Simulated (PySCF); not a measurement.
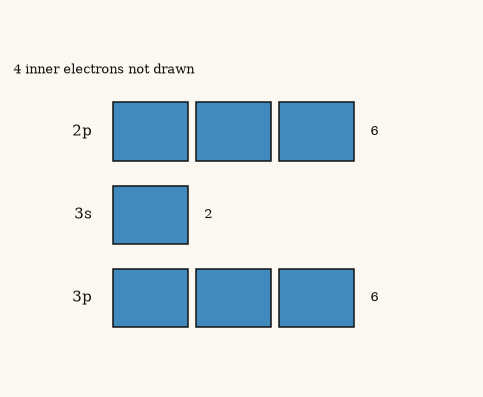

Figure 1. The outer shells of the nominal configuration: a box for each of the 2l + 1 orbitals, shaded by the share of the shell that is filled, with the electron count at the right.

Run report: Cl⁻, atomic calculation

- system: Cl⁻, configuration 1s2 2s2 2p6 3s2 3p6, multiplicity 1.
- method: unrestricted PW91, aug-cc-pwCVDZ, non-relativistic, point nucleus (PySCF)

Input file:
```python
from pyscf import gto, scf, dft, mp, cc
import basis_set_exchange as bse
mol = gto.M(atom="Cl 0 0 0", charge=-1, spin=0, symmetry="D2h",
            basis=gto.basis.parse(bse.get_basis("aug-cc-pwCVDZ", elements=["Cl"], fmt="nwchem")))
mf = dft.UKS(mol, xc="PW91,PW91")
mf.irrep_nelec = {'Ag': (3, 3), 'B1u': (2, 2), 'B2u': (2, 2), 'B3u': (2, 2)}
mf.kernel()
```

The script is an equivalent of what the driver set up; the driver started from orbitals of its own, so the log can be shorter than this script's would be, and it computed the properties (radii, ⟨L²⟩, response) afterwards. It held the occupations shell by shell, which the script's counts by irreducible representation don't always enforce.

Hardware: 1 CPU thread, shared host.

The program's output (extracts):
```
damping factor = 0
level_shift factor = 0
DIIS = <class 'pyscf.scf.diis.CDIIS'>
diis_start_cycle = 1
diis_space = 10
diis_damp = 0
SCF conv_tol = 1e-09
SCF conv_tol_grad = None
number electrons alpha = 9  beta = 9
XC functionals = PW91,PW91
    J. P. Perdew. In P. Ziesche and H. Eschrig, editors, Proceedings of the 75. WE-Heraeus-Seminar and 21st Annual International Symposium on Electronic Structure of Solids, 11. Berlin, 1991. Akademie Verlag.
    J. P. Perdew, J. A. Chevary, S. H. Vosko, K. A. Jackson, M. R. Pederson, D. J. Singh, and C. Fiolhais.,  Phys. Rev. B 46, 6671 (1992)
    J. P. Perdew, J. A. Chevary, S. H. Vosko, K. A. Jackson, M. R. Pederson, D. J. Singh, and C. Fiolhais.,  Phys. Rev. B 48, 4978 (1993)
    J. P. Perdew. In P. Ziesche and H. Eschrig, editors, Proceedings of the 75. WE-Heraeus-Seminar and 21st Annual International Symposium on Electronic Structure of Solids, 11. Berlin, 1991. Akademie Verlag.
    J. P. Perdew, J. A. Chevary, S. H. Vosko, K. A. Jackson, M. R. Pederson, D. J. Singh, and C. Fiolhais.,  Phys. Rev. B 46, 6671 (1992)
    J. P. Perdew, J. A. Chevary, S. H. Vosko, K. A. Jackson, M. R. Pederson, D. J. Singh, and C. Fiolhais.,  Phys. Rev. B 48, 4978 (1993)
cycle= 1 E= -460.268259546728  delta_E= -0.00859  |g|= 0.0135  |ddm|= 0.291
cycle= 2 E= -460.268314926924  delta_E= -5.54e-05  |g|= 0.00754  |ddm|= 0.047
cycle= 3 E= -460.268320212498  delta_E= -5.29e-06  |g|= 0.00258  |ddm|= 0.0133
cycle= 4 E= -460.268323706461  delta_E= -3.49e-06  |g|= 0.00131  |ddm|= 0.00738
cycle= 5 E= -460.268324811684  delta_E= -1.11e-06  |g|= 2.89e-06  |ddm|= 0.00256
cycle= 6 E= -460.268324811685  delta_E= -1.36e-12  |g|= 2.45e-07  |ddm|= 2.17e-06
converged SCF energy = -460.268324811685  <S^2> = -1.0658141e-14  2S+1 = 1
```

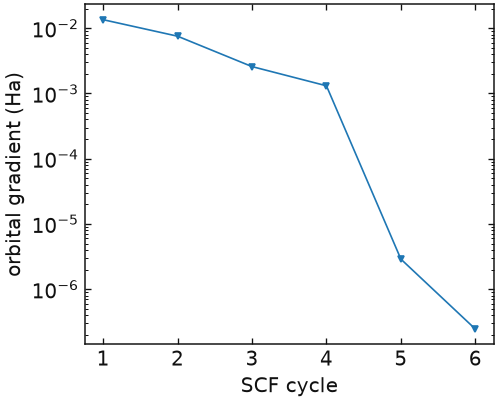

Figure 2. Convergence: orbital gradient against the SCF cycle. The residual falls at every step. It goes from 0.013 to 2.4×10⁻⁷ in 6 steps.

Key numbers:

```tsv
quantity	value
outcome	converged; a filled orbital lies above zero
total energy	−460.268325 hartree
kinetic energy	459.163149 hartree
SCF iterations	6
CPU time	0.56 s (integrals apart)
```

Notes:

The highest filled orbital (3p, 0.212 eV) lies above zero. That is common for anions, where the functional's self-interaction leaves the outer electrons unbound; only the finite basis holds them, so such levels depend on it.
